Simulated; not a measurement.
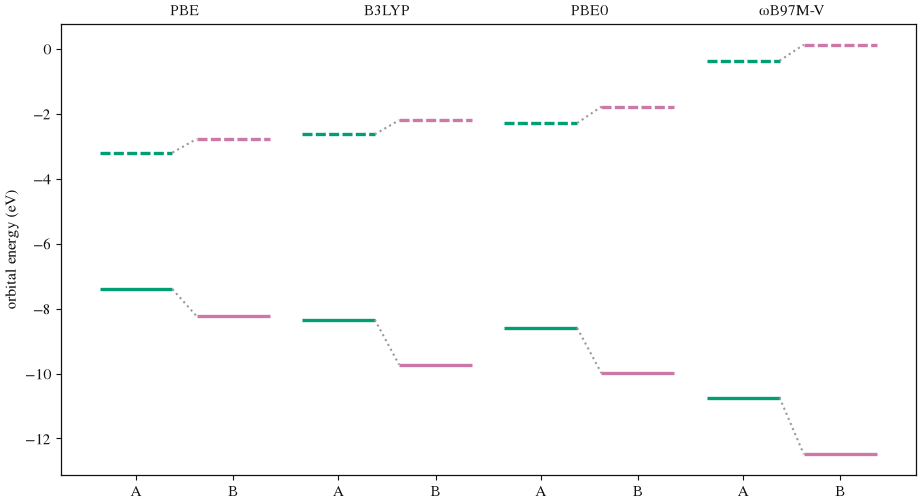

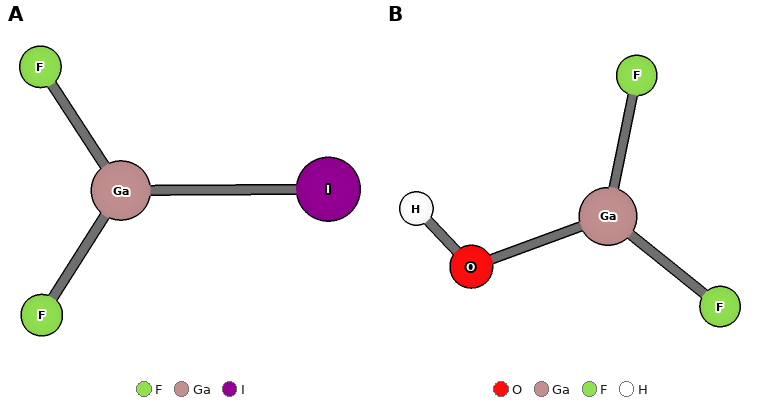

One change: A, GaIF₂ (SMILES [F][Ga]([F])[I]), becomes B, GaHOF₂ (SMILES [OH][Ga]([F])[F]). I on Ga is replaced by OH. HOMO (solid) and LUMO (dashed) computed in def2-TZVPP at PBE0-D4/def2-TZVP geometries, both minima by their frequencies, gas phase. Empty levels above zero depend strongly on the basis.

> What does the change do to HOMO and LUMO?

PBE: the HOMO falls by 0.84 eV, the LUMO rises by 0.42 eV, and the separation goes from 4.20 to 5.46 eV. B3LYP: the HOMO falls by 1.39 eV, the LUMO rises by 0.43 eV, and the separation goes from 5.71 to 7.53 eV. PBE0: the HOMO falls by 1.39 eV, the LUMO rises by 0.51 eV, and the separation goes from 6.31 to 8.21 eV. ωB97M-V: the HOMO falls by 1.75 eV, the LUMO rises by 0.49 eV, and the separation goes from 10.37 to 12.61 eV.

> Do the functionals agree on the effect?

They agree on the direction for both levels; the HOMO shift lies between −1.75 and −0.84 eV and the LUMO shift between 0.42 and 0.51 eV, while the separations themselves differ by up to 7.1 eV between functionals.

Caveats: core potentials past krypton; spin-orbit coupling is left out, and with I it can shift these values.
